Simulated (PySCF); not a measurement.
Cu(phosphinine)(CN) (C6H5CuNP).

Level of theory: PBE0/def2-SVP (PySCF), at a geometry from GFN2-xTB. This is a single-reference result, which may miss multireference character in this system. No frequency check shows the geometry to be a minimum. GFN2-xTB bond lengths at metals and heavier atoms can be off by up to 0.1 Å and shapes distorted, which carries into these values. Without diffuse functions Rydberg states are missing, so the states' numbers hold for this basis only.

Geometry (Å), atoms numbered from 1:

```
Cu1     -1.6490   -0.0033   -0.0372
P2       0.5901   -0.0056   -0.0877
C3       1.6643    1.3494   -0.0261
C4       3.0375    1.2251    0.0516
C5       3.6995    0.0012    0.0913
C6       3.0427   -1.2150    0.0526
C7       1.6701   -1.3453   -0.0250
H8       1.2310    2.3422   -0.0522
H9       3.6310    2.1290    0.0861
H10      4.7777    0.0035    0.1558
H11      3.6400   -2.1164    0.0878
H12      1.2409   -2.3399   -0.0503
C13     -3.5514    0.0030    0.0648
N14     -4.7039    0.0072    0.1302
```

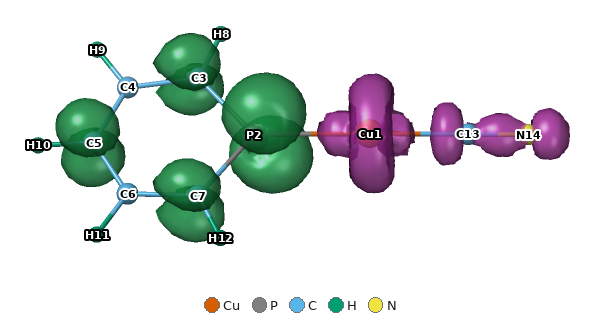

Unrelaxed difference density of S₁ less the ground state (TDA singlet states), ±0.03 e/Å³; green: gain, purple: loss.

How does the charge move on excitation?

0.91 e is displaced in all, of which about 0.9 e passes between atoms: Cu1 (0.68 e) and C13 (0.12 e) lose electrons and P2 (0.33 e) and C5 (0.15 e) gain them. The state: 3.37 eV (368 nm), f = 0.007, metal-to-ligand charge transfer; the leading pair carries 100 %; hole on Cu1 (77 %), C13 (12 %) and N14 (8 %), electron on P2 (35 %), C5 (15 %) and C3 and C7 (12 % each); their centroids lie 3.5 Å apart.

Timing: the PySCF run behind this (14 atoms in its input) took 10 min on one thread of Intel Xeon at 2.5 GHz (Skylake/Cascade Lake). The host was shared with other jobs.
